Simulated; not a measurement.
# C5HF5N (charge +1): harmonic frequencies at the relaxed geometry in Python

At which frequencies does C5HF5N (charge +1) vibrate? The task is harmonic frequencies at the relaxed geometry, for C5HF5N (charge +1). SMILES: Fc1c(F)c(F)[nH+]c(F)c1F.

Program: an electronic-structure code through its Python package. Level of theory: B3LYP/cc-pVDZ. These are calculated values, not measurements.

### Step 1. The system

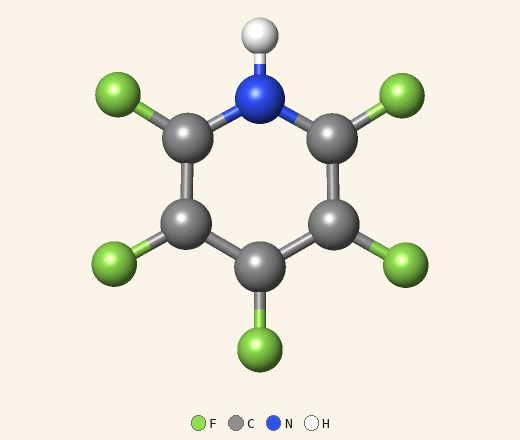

The starting structure, viewed from a chosen angle; fluorine green, carbon grey, nitrogen blue, hydrogen white.

The script holds or builds the structure itself.

### Step 2. The script

freq.py

```python
"""Harmonic frequencies of C5HF5N(+) at its relaxed geometry."""

from dataclasses import dataclass
import itertools

import dft as az
from ase import Atoms
from ase.data import atomic_numbers, covalent_radii
import numpy as np


@dataclass
class Options:
    basis: str = "cc-pVDZ"
    xc: str = "b3lyp"
    net_charge: int = 1


settings = Options()

atoms = Atoms(["F", "C", "C", "F", "C", "F", "N", "C", "F", "C", "F", "H"], positions=[
    [-0.7621, 2.5875, 0.0788],
    [-0.3845, 1.3053, 0.0397],
    [-1.3388, 0.3023, -0.0131],
    [-2.6423, 0.5998, -0.0258],
    [-0.9204, -1.0195, -0.0528],
    [-1.8085, -2.0168, -0.1043],
    [0.3851, -1.3074, -0.0398],
    [1.3266, -0.3597, 0.0108],
    [2.614, -0.718, 0.021],
    [0.9617, 0.9779, 0.0521],
    [1.8964, 1.9327, 0.1029],
    [0.6727, -2.284, -0.0695],
])
c5hf5n = az.Crystal.molecule_from_ase(atoms)

calculation = c5hf5n.calculation().basis(gaussian=settings.basis).functional(settings.xc).charge(settings.net_charge)
symbols = [site.symbol for site in c5hf5n.cartesian_sites]
start = np.array([site.position_ang for site in c5hf5n.cartesian_sites], dtype=float)
rep = calculation.relax(force_tolerance=0.003, max_steps=100).run(threads=1, backend="cpu").report
end = np.array(rep["positions_ang"])

# pairs closer than 1.2 times the sum of covalent radii, before or after
radius = [covalent_radii[atomic_numbers[s]] for s in symbols]
span = lambda where, i, j: np.linalg.norm(where[i] - where[j])
bonded = [(i, j) for i, j in itertools.combinations(range(len(symbols)), 2) if min(span(start, i, j), span(end, i, j)) < 1.2 * (radius[i] + radius[j])]
print("pair        before    after (A)")
for i, j in bonded:
    print(f"{symbols[i]}{i}-{symbols[j]}{j}".ljust(10), f"{span(start, i, j):8.4f} {span(end, i, j):8.4f}")

# same settings at the minimum
minimum = az.Crystal.molecule()
for symbol, place in zip(symbols, end):
    minimum = minimum.atom(symbol, place.tolist())
vibrating = minimum.calculation()
vibrating = vibrating.basis(gaussian=settings.basis)
vibrating = vibrating.functional(settings.xc).charge(settings.net_charge)
vibrating = vibrating.phonons(temperatures=(298.15, 498.15, 100))
vib = vibrating.run(threads=1, backend="cpu").report["vibrations"]
sums = vib["harmonic_sums"]
modes = [m["omega_inv_cm"] for m in sums["modes_at_gamma"] if m["rigid_motion"] == "no"]
for number, w in enumerate(modes, start=1):
    print(f"mode {number:2d} {w:9.1f} 1/cm {w / 8065.544 * 1000:8.2f} meV")
print("imaginary modes:", sum(w < 0 for w in modes), " zero-point energy:", round(sums["zero_point_energy_ev"], 4), "eV")
print("T (K)   F_vib (eV)   S_vib (meV/K)   C_vib (meV/K)")
for row in zip(sums["temperatures_k"], sums["vibrational_free_energy_ev"], vib["entropy_ev_per_k"], vib["heat_capacity_ev_per_k"]):
    print(f"{row[0]:6.1f} {row[1]:11.4f} {1000 * row[2]:13.4f} {1000 * row[3]:15.4f}")
```

### Step 3. The input behind the calls

The package turns the script's settings into the engine's input (first run):

```yaml
crystal:
  periodic: [false, false, false]
  atoms:
    - { symbol: F, position_ang: [-0.7621, 2.5875, 0.0788] }
    - { symbol: C, position_ang: [-0.3845, 1.3053, 0.0397] }
    - { symbol: C, position_ang: [-1.3388, 0.3023, -0.0131] }
    - { symbol: F, position_ang: [-2.6423, 0.5998, -0.0258] }
    - { symbol: C, position_ang: [-0.9204, -1.0195, -0.0528] }
    - { symbol: F, position_ang: [-1.8085, -2.0168, -0.1043] }
    - { symbol: "N", position_ang: [0.3851, -1.3074, -0.0398] }
    - { symbol: C, position_ang: [1.3266, -0.3597, 0.0108] }
    - { symbol: F, position_ang: [2.614, -0.718, 0.021] }
    - { symbol: C, position_ang: [0.9617, 0.9779, 0.0521] }
    - { symbol: F, position_ang: [1.8964, 1.9327, 0.1029] }
    - { symbol: H, position_ang: [0.6727, -2.284, -0.0695] }
basis:
  gaussian:
    orbitals: cc-pVDZ
hamiltonian:
  xc: b3lyp
total_charge: 1.0
relax:
  f_tol: 0.003
  max_steps: 100
```

### Step 4. Running it

Command:

```
python freq.py
```

Output:

```text
pair        before    after (A)
F0-C1        1.3372   1.3036
C1-C2        1.3855   1.4053
C1-C9        1.3855   1.4053
C2-F3        1.3371   1.3133
C2-C4        1.3870   1.3859
C4-F5        1.3364   1.3020
C4-N6        1.3369   1.3545
N6-C7        1.3368   1.3545
N6-H11       1.0185   1.0261
C7-F8        1.3364   1.3020
C7-C9        1.3871   1.3859
C9-F10       1.3371   1.3133
mode  1     128.6 1/cm    15.95 meV
mode  2     146.2 1/cm    18.13 meV
mode  3     211.2 1/cm    26.18 meV
mode  4     265.1 1/cm    32.86 meV
mode  5     265.9 1/cm    32.96 meV
mode  6     313.5 1/cm    38.86 meV
mode  7     332.8 1/cm    41.26 meV
mode  8     353.5 1/cm    43.83 meV
mode  9     418.1 1/cm    51.83 meV
mode 10     441.8 1/cm    54.78 meV
mode 11     475.7 1/cm    58.98 meV
mode 12     596.5 1/cm    73.95 meV
mode 13     607.6 1/cm    75.33 meV
mode 14     676.5 1/cm    83.87 meV
mode 15     712.5 1/cm    88.34 meV
mode 16     729.1 1/cm    90.40 meV
mode 17     735.5 1/cm    91.20 meV
mode 18     737.3 1/cm    91.41 meV
mode 19    1003.0 1/cm   124.35 meV
mode 20    1144.9 1/cm   141.95 meV
mode 21    1248.9 1/cm   154.84 meV
mode 22    1299.9 1/cm   161.17 meV
mode 23    1371.1 1/cm   170.00 meV
mode 24    1371.9 1/cm   170.10 meV
mode 25    1482.9 1/cm   183.85 meV
mode 26    1568.7 1/cm   194.49 meV
mode 27    1640.0 1/cm   203.33 meV
mode 28    1680.8 1/cm   208.40 meV
mode 29    1711.8 1/cm   212.23 meV
mode 30    3485.0 1/cm   432.08 meV
imaginary modes: 0  zero-point energy: 1.6835 eV
T (K)   F_vib (eV)   S_vib (meV/K)   C_vib (meV/K)
 298.1      1.5835        0.8570          1.1072
 398.1      1.4796        1.2173          1.3875
 498.1      1.3408        1.5532          1.6105
```

Wall time 8.6 min (1 thread of Arm Neoverse V2, shared host); peak memory 0.57 GiB.

### Step 5. Inputs of later runs

The engine's inputs for the other runs:

Run 2, against run 1:

```diff
@@ -4,12 +4,12 @@
-    - { symbol: F, position_ang: [-0.7621, 2.5875, 0.0788] }
-    - { symbol: C, position_ang: [-0.3845, 1.3053, 0.0397] }
-    - { symbol: C, position_ang: [-1.3388, 0.3023, -0.0131] }
-    - { symbol: F, position_ang: [-2.6423, 0.5998, -0.0258] }
-    - { symbol: C, position_ang: [-0.9204, -1.0195, -0.0528] }
-    - { symbol: F, position_ang: [-1.8085, -2.0168, -0.1043] }
-    - { symbol: "N", position_ang: [0.3851, -1.3074, -0.0398] }
-    - { symbol: C, position_ang: [1.3266, -0.3597, 0.0108] }
-    - { symbol: F, position_ang: [2.614, -0.718, 0.021] }
-    - { symbol: C, position_ang: [0.9617, 0.9779, 0.0521] }
-    - { symbol: F, position_ang: [1.8964, 1.9327, 0.1029] }
-    - { symbol: H, position_ang: [0.6727, -2.284, -0.0695] }
+    - { symbol: F, position_ang: [-0.7563038951182655, 2.567760347536228, 0.07817505442507643] }
+    - { symbol: C, position_ang: [-0.3881609823197606, 1.3178536499981237, 0.04012341116819708] }
+    - { symbol: C, position_ang: [-1.362721755506957, 0.306863497290914, -0.01337835268823146] }
+    - { symbol: F, position_ang: [-2.6426224947392774, 0.6008123176288583, -0.02573012726996] }
+    - { symbol: C, position_ang: [-0.9394556703494387, -1.0122625925340747, -0.05291977905702205] }
+    - { symbol: F, position_ang: [-1.756397012434108, -2.0248302929917283, -0.10366045688659926] }
+    - { symbol: "N", position_ang: [0.3835406946818759, -1.30220626823691, -0.03964302624034209] }
+    - { symbol: C, position_ang: [1.3386860913247087, -0.343233633052071, 0.011642105416734005] }
+    - { symbol: F, position_ang: [2.574541033156519, -0.7529504801090515, 0.019078166688661555] }
+    - { symbol: C, position_ang: [0.9793616799110827, 0.9946706504307821, 0.05299818618857014] }
+    - { symbol: F, position_ang: [1.8961025492006678, 1.9337129171410525, 0.10290046087898573] }
+    - { symbol: H, position_ang: [0.673329762192953, -2.2860901131021225, -0.06958564262407009] }
@@ -22,3 +22,5 @@
-relax:
-  f_tol: 0.003
-  max_steps: 100
+phonons:
+  temperatures:
+    t_min: 298.15
+    t_max: 498.15
+    t_step: 100.0
```

### Step 6. The engine's runs

One row for each of the 2 runs:

```
run  kind of run  energy from run 1 (eV)  SCF cycles in all  CPU time (s)
  1   relaxation                  0.0000                 64            99
  2      phonons                  0.0000                265           400
```

### Step 7. The relaxation of run 1, step by step

The steps of the relaxation:

| step | energy from step 1 (eV) | largest force component (eV/Å) |
| --- | --- | --- |
| 1 | 0.0000 | 2.0097 |
| 2 | -0.1326 | 0.9285 |
| 3 | -0.1600 | 0.4365 |
| 4 | -0.1635 | 0.0538 |
| 5 | -0.1636 | 0.0129 |
| 6 | -0.1636 | 0.0020 |

Step 1 is the start.

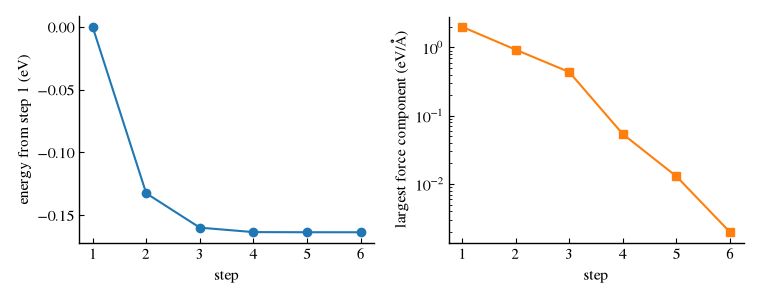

Energy and largest force along the relaxation.

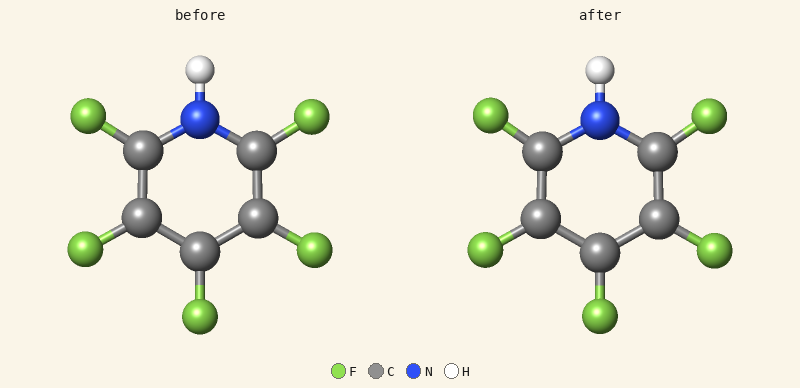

Before and after, at one scale.

Before: Bond lengths: F1–C2 1.337 Å, C2–C3 1.385 Å, C3–F4 1.337 Å, C3–C5 1.387 Å, C5–F6 1.336 Å, C5–N7 1.337 Å, N7–C8 1.337 Å, C8–F9 1.336 Å, C2–C10 1.385 Å, C8–C10 1.387 Å, C10–F11 1.337 Å, N7–H12 1.019 Å. Angles (14 of 18 angles, heavy atoms first): F1–C2–C3 120.1°, F1–C2–C10 120.0°, C3–C2–C10 119.9°, C2–C3–F4 120.7°, C2–C3–C5 118.9°, F4–C3–C5 120.4°, C3–C5–F6 120.8°, C3–C5–N7 120.0°, F6–C5–N7 119.2°, C5–N7–C8 122.4°, N7–C8–F9 119.3°, N7–C8–C10 120.0°, F9–C8–C10 120.8°, C2–C10–C8 118.9°.

After: Bond lengths: F1–C2 1.304 Å, C2–C3 1.405 Å, C3–F4 1.313 Å, C3–C5 1.386 Å, C5–F6 1.302 Å, C5–N7 1.354 Å, N7–C8 1.354 Å, C8–F9 1.302 Å, C2–C10 1.405 Å, C8–C10 1.386 Å, C10–F11 1.313 Å, N7–H12 1.026 Å. Angles (14 of 18 angles, heavy atoms first): F1–C2–C3 119.7°, F1–C2–C10 119.7°, C3–C2–C10 120.6°, C2–C3–F4 121.0°, C2–C3–C5 118.3°, F4–C3–C5 120.7°, C3–C5–F6 123.3°, C3–C5–N7 120.1°, F6–C5–N7 116.5°, C5–N7–C8 122.5°, N7–C8–F9 116.5°, N7–C8–C10 120.1°, F9–C8–C10 123.3°, C2–C10–C8 118.3°.

### Step 8. Harmonic frequencies

Frequencies (cm⁻¹; negative: imaginary): 129, 146, 211, 265, 266, 313, 333, 354, 418, 442, 476, 596, 608, 676, 713, 729, 736, 737, 1003, 1145, 1249, 1300, 1371, 1372, 1483, 1569, 1640, 1681, 1712, 3485.

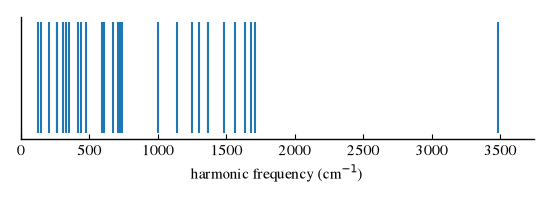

The harmonic frequencies as lines of equal height (no intensities).

### Step 9. Results

| quantity | value |
| --- | --- |
| runs compared | 2 |
| moves of the relaxation of run 1 | 5 |
| energy gained in run 1 | 0.164 eV |
| last largest force component of run 1 | 0.0020 eV/Å |
| highest frequency | 3485 cm⁻¹ |
| imaginary modes | 0 |
| zero-point energy | 1.683 eV |

In words: The dearest, run 2 (phonons), took some 4.1 times as long as run 1 (relaxation). Run 1: The relaxation took 5 moves; the largest shift is 0.053 Å. All frequencies are real, so the geometry is a minimum. The values are harmonic; measured fundamentals also hold anharmonic shifts, mostly downward for stretches. The frequencies are harmonic and unscaled, in a modest basis. b3lyp holds the VWN-RPA fit, as in Gaussian; the form of ORCA and Turbomole is b3lyp5.
